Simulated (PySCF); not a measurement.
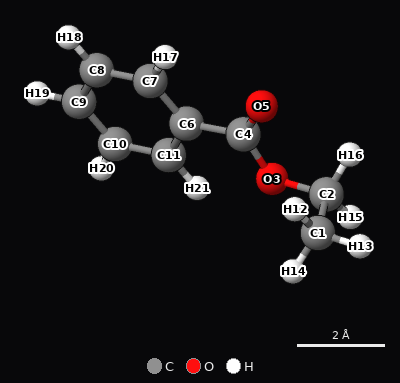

This is the input geometry for a relaxation of C$_{9}$H$_{10}$O$_{2}$. The picture is a ball-and-stick view, seen from a free direction.

The start comes from GFN2-xTB.

The calculation used PBE0-D3(BJ)/def2-SVP geometry optimisation, gas phase (PySCF).

```xyz
21

C     3.4762    0.2756   -0.3757
C     2.7170    0.3997    0.9381
O     1.3162    0.5490    0.7155
C     0.6151   -0.5724    0.4953
O     1.0996   -1.6783    0.5159
C    -0.8170   -0.2964    0.2236
C    -1.6434   -1.3664   -0.1119
C    -2.9791   -1.1495   -0.3909
C    -3.4980    0.1344   -0.3333
C    -2.6798    1.2011    0.0044
C    -1.3419    0.9918    0.2821
H     3.1741   -0.6313   -0.8938
H     4.5432    0.2293   -0.1779
H     3.2672    1.1318   -1.0127
H     3.0152    1.2987    1.4819
H     2.8876   -0.4863    1.5587
H    -1.2156   -2.3569   -0.1511
H    -3.6176   -1.9794   -0.6550
H    -4.5417    0.3049   -0.5537
H    -3.0872    2.2003    0.0499
H    -0.6991    1.8173    0.5448
```

Predict the outcome.

The largest moves after the best rigid fit, 0.11 Å, are those of H18 and H21. Largest moves by element: H 0.11 Å, O 0.09 Å, C 0.06 Å. Some distances before and after: C10–H20 1.080 → 1.092 Å, C1–H12 1.087 → 1.099 Å, C1–C2 1.522 → 1.512 Å, C10–C11 1.382 → 1.392 Å. The energy falls by 0.039 eV in 9 geometry steps. The run took about 10 core-minutes on a shared host.

The structure at the end:

```xyz
21

C     3.5096    0.3113   -0.3430
C     2.7179    0.3657    0.9435
O     1.3226    0.5281    0.6947
C     0.6193   -0.5816    0.4399
O     1.1017   -1.6874    0.4215
C    -0.8181   -0.2950    0.1850
C    -1.6598   -1.3765   -0.0953
C    -3.0122   -1.1620   -0.3389
C    -3.5281    0.1343   -0.3038
C    -2.6911    1.2152   -0.0252
C    -1.3370    1.0038    0.2191
H     3.2433   -0.5831   -0.9238
H     4.5864    0.2673   -0.1204
H     3.3208    1.2039   -0.9578
H     2.9992    1.2368    1.5517
H     2.8697   -0.5491    1.5356
H    -1.2262   -2.3784   -0.1157
H    -3.6687   -2.0073   -0.5576
H    -4.5907    0.3035   -0.4952
H    -3.0975    2.2289    0.0018
H    -0.6700    1.8386    0.4383
```

After the run, drawn alike:

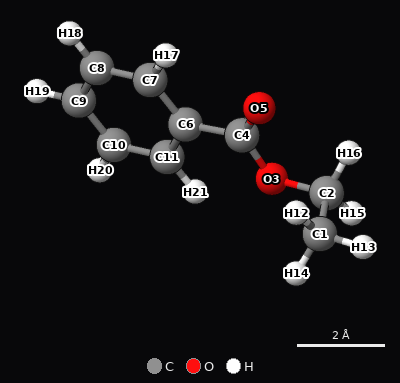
